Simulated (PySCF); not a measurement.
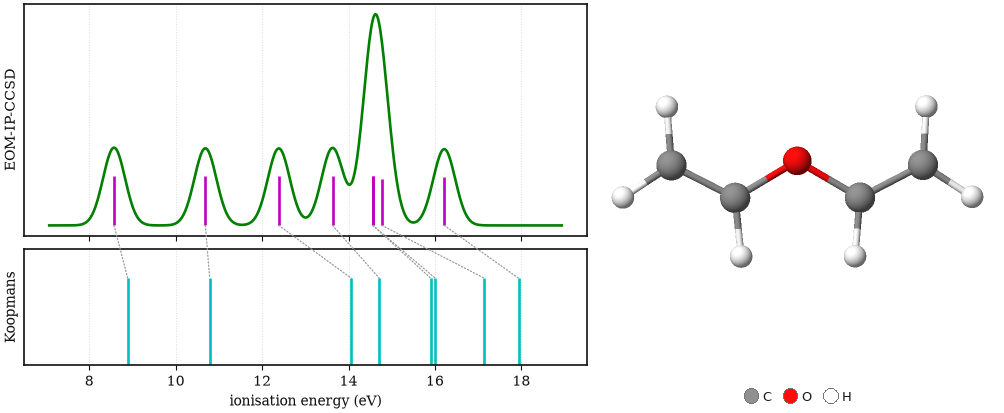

Valence photoelectron lines of C₄H₆O (vinyl ether), SMILES C=COC=C: vertical EOM-IP-CCSD/aug-cc-pVDZ (frozen core, PySCF, at a PBE0-D3(BJ)/def2-SVP geometry (no frequency check); 8 lines, one for each of the 8 highest orbitals, so a line of a deeper orbital can be missing among them) above, Hartree-Fock orbital energies with the sign turned below, non-relativistic; dotted lines join each line to its leading orbital. Stick heights are one-hole weights (summed over degenerate lines), not cross-sections; Gaussian width 0.60 eV.

### What is the first vertical ionisation energy, and how far is Koopmans' value off?

8.57 eV from the HOMO; Koopmans gives 8.89 eV, 0.32 eV too high.

### List the lines.

| hole | EOM-IP-CCSD (eV) | Koopmans (eV) | one-hole weight |
| --- | --- | --- | --- |
| HOMO | 8.57 | 8.89 | 0.96 |
| HOMO-1 | 10.69 | 10.79 | 0.95 |
| HOMO-2 | 12.39 | 14.06 | 0.95 |
| HOMO-3 | 13.63 | 14.71 | 0.95 |
| HOMO-5 | 14.56 | 16.01 | 0.95 |
| HOMO-4 | 14.57 | 15.90 | 0.94 |
| HOMO-6 | 14.77 | 17.14 | 0.91 |
| HOMO-7 | 16.21 | 17.93 | 0.94 |

Known limits of this run: small basis, so the lines can lie some tenths of an eV too low; one conformer of a flexible molecule.

The PySCF run behind this (11 atoms in its input) needed 3.1 min of wall time on one thread of Intel Xeon 6975P-C, with a peak memory of 3 GiB. The host was shared with other jobs.
